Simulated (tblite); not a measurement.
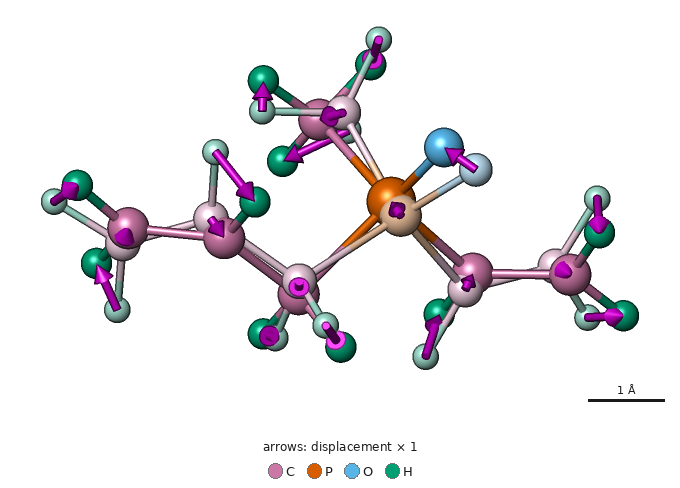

This is a relaxation of C6H11OP. The starting structure is drawn faded, the final one solid; purple arrows show the displacements, at their true length. The two geometries are superimposed by the best rigid fit.

A ball-and-stick model, seen from a free direction.

Computed with GFN2-xTB geometry optimisation, gas phase in tblite 0.8.0. 

Question: Atoms of which element are displaced furthest, and by how much?

Answer: Hydrogen: up to 1.19 Å, against 0.64 Å for carbon.

Question: What did the optimiser do to the structure, and how much energy did it gain?

Answer: The largest move after the best rigid fit is that of an H atom, 1.19 Å. By element the largest moves are H 1.19 Å, C 0.64 Å, O 0.53 Å, P 0.32 Å. Among the contacts that change: C–P 1.803 → 1.853 Å, C–H 1.129 → 1.085 Å, O–P 1.507 → 1.467 Å, C–P 1.780 → 1.817 Å. Among the angles between lasting bonds that change: C–P–C 113.6° → 104.3°, P–C–H 103.6° → 111.0°, C–C–P 114.3° → 107.1°. Among other motions, groups turn about C–P by about 50°, C–P by about 40°, C–P by about 30°. Over 117 geometry steps the energy falls by 16.1 kcal/mol.
